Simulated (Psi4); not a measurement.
**Si2NH6F (SMILES F[SiH2]N[SiH3]) at TPSS/def2-SV(P)**

Aim: the vertical ionisation energy of Si2NH6F at TPSS/def2-SV(P), from 2 runs. 

The calculation is run with Psi4 1.11.

## 1. The molecule

Si2NH6F has 10 atoms, charge 0, and is taken as a singlet. As SMILES, `F[SiH2]N[SiH3]`. The shape is that of a PBE0-D4/def2-TZVP optimisation. This is one conformer, not always the lowest.

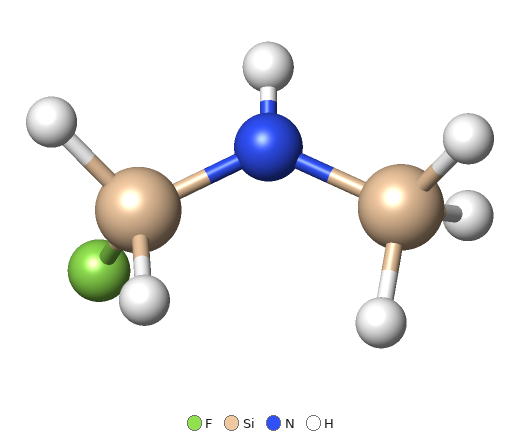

The structure, seen from a chosen angle (fluorine green, silicon light orange, nitrogen blue, hydrogen white).

## 2. A single-point energy at TPSS/def2-SV(P)

Contents of fh6nsi2.inp:

```
memory 1600 mb

molecule mol {
  F     -1.561500     0.994300    -1.776700
  Si    -0.375000     1.301800    -0.745900
  N      0.514800    -0.094800    -0.335900
  Si     0.194800    -1.236100     0.928700
  H      0.517200     2.267200    -1.426700
  H     -1.010100     1.839400     0.475900
  H      1.264300    -0.336200    -0.970000
  H      1.391500    -1.422100     1.791600
  H     -0.186300    -2.569800     0.392000
  H     -0.924400    -0.683300     1.730300
  units angstrom
  symmetry c1
}

set {
  basis                def2-SV(P)
  puream               true
  scf_type             pk
  dft_radial_points    99
  dft_spherical_points 590
}

E = energy('tpss')
print_variables()
```

Command:

```bash
$ psi4 -i fh6nsi2.inp -o fh6nsi2.out -n 1
```

fh6nsi2.out:

```text
[...]
  Running in c1 symmetry.
[...]
  Nuclear repulsion =  227.547223708042310
[...]
  Multiplicity = 1
[...]
  Nalpha       = 25
  Nbeta        = 25
[...]
    Number of basis functions: 76
[...]
   @RKS iter   1:  -736.71586714797911   -1.47639e-01   1.13088e-02 ADIIS/DIIS
[...]
   @RKS iter   9:  -737.03623101425637   -3.72017e-09   3.02756e-07 DIIS
[...]
    Orbital Energies [Eh]
    ---------------------
    Doubly Occupied:
       1A    -65.711427     2A    -65.683322     3A    -24.395635
       4A    -14.103219     5A     -5.152287     6A     -5.130035
       7A     -3.532961     8A     -3.530591     9A     -3.529137
      10A     -3.509518    11A     -3.507861    12A     -3.507370
      13A     -1.075560    14A     -0.794530    15A     -0.516278
      16A     -0.503779    17A     -0.430658    18A     -0.396201
      19A     -0.386411    20A     -0.372230    21A     -0.333929
      22A     -0.331831    23A     -0.319447    24A     -0.299090
      25A     -0.247449
[...]
  @RKS Final Energy:  -737.03623101425637
   => Energetics <=
    Nuclear Repulsion Energy =            227.5472237080423099
    One-Electron Energy =               -1472.5268846223113997
    Two-Electron Energy =                 569.5768556500756858
    DFT Exchange-Correlation Energy =     -61.6334257500630258
    Empirical Dispersion Energy =           0.0000000000000000
    VV10 Nonlocal Energy =                  0.0000000000000000
    Total Energy =                       -737.0362310142563729
[...]
 Multipole Moments:
 ------------------------------------------------------------------------------------
     Multipole            Electronic (a.u.)      Nuclear  (a.u.)        Total (a.u.)
 ------------------------------------------------------------------------------------
 L = 1.  Multiply by 2.5417464519 to convert [e a0] to [Debye]
 Dipole X            :         -3.1386373            3.7681617            0.6295244
 Dipole Y            :          2.5627453           -2.7034929           -0.1407476
 Dipole Z            :         -5.0185340            5.1070297            0.0884957
 Magnitude           :                                                    0.6511085
[...]
```

Wall time 22 s (1 thread of Intel Xeon 6975P-C (Granite Rapids), shared host); peak memory 1.1 GiB.

## 3. The doublet cation, same level

Contents of calc.in:

```
memory 1.6 GB

molecule molecule1 {
  1 2
  F     -1.561500     0.994300    -1.776700
  Si    -0.375000     1.301800    -0.745900
  N      0.514800    -0.094800    -0.335900
  Si     0.194800    -1.236100     0.928700
  H      0.517200     2.267200    -1.426700
  H     -1.010100     1.839400     0.475900
  H      1.264300    -0.336200    -0.970000
  H      1.391500    -1.422100     1.791600
  H     -0.186300    -2.569800     0.392000
  H     -0.924400    -0.683300     1.730300
  symmetry c1
}

set {
  basis def2-SV(P)
  reference uks
  puream true
  scf_type pk
  dft_radial_points 99
  dft_spherical_points 590
  maxiter 100
}

e, wfn = energy("tpss", return_wfn=True)
print_variables()
```

Command:

```bash
$ psi4 -n 1 calc.in calc.out
```

calc.out:

```text
[...]
  Running in c1 symmetry.
[...]
  Nuclear repulsion =  227.547223708042310
[...]
  Multiplicity = 2
[...]
  Nalpha       = 25
  Nbeta        = 24
[...]
    Number of basis functions: 76
[...]
   @UKS iter   1:  -736.39591240811433    1.72316e-01   1.02738e-02 DIIS/ADIIS
[...]
   @UKS iter  12:  -736.67135517877796   -3.05499e-08   5.78416e-07 DIIS
[...]
   @S^2 Observed:                7.557958157E-01
[...]
    Orbital Energies [Eh]
    ---------------------
    Alpha Occupied:
       1A    -65.918660     2A    -65.911526     3A    -24.596560
       4A    -14.417348     5A     -5.362507     6A     -5.362051
       7A     -3.743616     8A     -3.742358     9A     -3.741308
      10A     -3.739617    11A     -3.737905    12A     -3.737501
      13A     -1.273448    14A     -1.092980    15A     -0.763715
      16A     -0.751886    17A     -0.660443    18A     -0.623850
      19A     -0.619715    20A     -0.574365    21A     -0.572232
      22A     -0.538287    23A     -0.536428    24A     -0.534555
      25A     -0.490747
    Alpha Virtual:
[...]
  @UKS Final Energy:  -736.67135517877796
   => Energetics <=
    Nuclear Repulsion Energy =            227.5472237080423099
    One-Electron Energy =               -1461.2118470068389797
    Two-Electron Energy =                 558.2993096808413611
    DFT Exchange-Correlation Energy =     -61.3060415608226563
    Empirical Dispersion Energy =           0.0000000000000000
    VV10 Nonlocal Energy =                  0.0000000000000000
    Total Energy =                       -736.6713551787779579
  UHF NO Occupations:
  HONO-2 :   23  A 1.9994409
  HONO-1 :   24  A 1.9983590
[...]
 Multipole Moments:
 ------------------------------------------------------------------------------------
     Multipole            Electronic (a.u.)      Nuclear  (a.u.)        Total (a.u.)
 ------------------------------------------------------------------------------------
 L = 1.  Multiply by 2.5417464519 to convert [e a0] to [Debye]
 Dipole X            :         -2.2537781            3.7681617            1.5143836
 Dipole Y            :          1.5843492           -2.7034929           -1.1191437
 Dipole Z            :         -4.2448933            5.1070297            0.8621364
 Magnitude           :                                                    2.0710190
[...]
```

Run time: 41 s. Hardware: 1 thread of Intel Xeon 6975P-C (Granite Rapids), shared host; peak memory 1.1 GiB.

## 4. What came out

Level: TPSS/def2-SV(P).

| quantity | value |
| --- | --- |
| singlet Si2NH6F: total energy | -737.03623 Eh |
| singlet Si2NH6F: dipole moment | 1.65 D |
| singlet Si2NH6F: HOMO energy | -6.73 eV |
| singlet Si2NH6F: LUMO energy | -0.03 eV |
| singlet Si2NH6F: HOMO–LUMO gap | 6.70 eV |
| doublet cation: total energy | -736.67136 Eh |
| doublet cation: HOMO energy (highest over α and β) | -13.30 eV |
| doublet cation: LUMO energy (lowest over α and β) | -13.02 eV |
| doublet cation: ⟨S²⟩ | 0.756 |
| vertical ionisation energy (to the doublet cation) | 9.929 eV |

In words: The vertical ionisation energy comes to 9.93 eV (958 kJ/mol). The negative HOMO energy of the first species, 6.73 eV, lies 3.20 eV below that difference.
